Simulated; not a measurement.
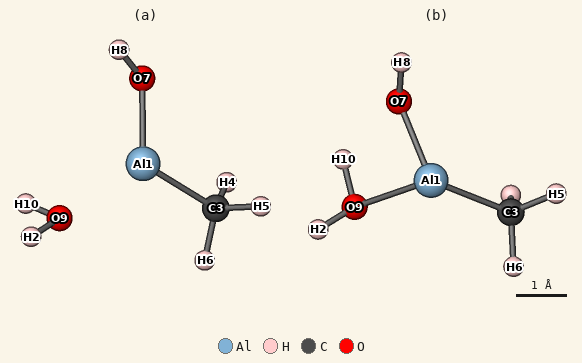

The structure of CH$_{6}$AlO$_{2}$ (multiplicity 2) before (left) and after (right) a relaxation, at one scale.

A ball-and-stick model, seen at a tilt.

The run was meant to prepare an end point of a later path (reaction) calculation, from a guessed geometry; whether the relaxed structure still is that end point isn't judged here.

All numbers below come from UKS PBE0-D4/def2-SVP.

The input:
```yaml
crystal:
  periodic: [false, false, false]
  atoms:
    - { symbol: Al, position_ang: [-0.239186, 0.328317, -0.146851] }
    - { symbol: H, position_ang: [-0.141778, 0.589348, 2.599991] }
    - { symbol: C, position_ang: [1.617139, 0.037376, -0.718362] }
    - { symbol: H, position_ang: [1.792272, -1.039232, -0.888253] }
    - { symbol: H, position_ang: [1.791404, 0.560413, -1.673772] }
    - { symbol: H, position_ang: [2.346875, 0.403038, 0.018724] }
    - { symbol: O, position_ang: [-1.371006, -0.777537, -0.867777] }
    - { symbol: H, position_ang: [-2.313135, -0.576945, -0.906255] }
    - { symbol: O, position_ang: [0.24045, -0.23145, 2.144387] }
    - { symbol: H, position_ang: [-0.043436, -0.941228, 2.757968] }
magnetization:
  spin_polarized: true
  initial_magnetization: 1
basis:
  gaussian: { orbitals: def2-SVP }
hamiltonian:
  xc: pbe0
  dispersion: d4
relax:
  f_tol: 0.03
  max_steps: 50
output:
  orbitals: {}
```

Command:
```bash
dft run input.yaml --threads 4 --pin off --max-ram 5120MiB --backend cpu --events-out ev --progress --plain --runs-dir out
```

Describe what moved and what it gained.

After 15 geometry steps the energy has fallen by 9.88 kcal/mol. The largest force component goes from 1.5 to 0.023 eV/Å. The atom that moves furthest after the best rigid fit is H10 (1.24 Å). Largest moves by element: H 1.24 Å, O 0.86 Å, Al 0.34 Å, C 0.11 Å. Among the contacts that change: Al1–H10 3.176 → 2.224 Å, Al1–O9 2.407 → 2.050 Å, H2–O9 1.014 → 0.966 Å, Al1–O7 1.739 → 1.773 Å. Among the angles between lasting bonds that change: H2–O9–H10 101.3° → 106.8°, C3–Al1–O7 113.6° → 118.7°, Al1–O7–H8 121.4° → 126.0°. Among other motions, groups turn about Al1–O7 by about 55°. Cost: 25 s on 4 threads of Arm Neoverse V1, with other jobs on the host, peak memory 0.23 GiB.
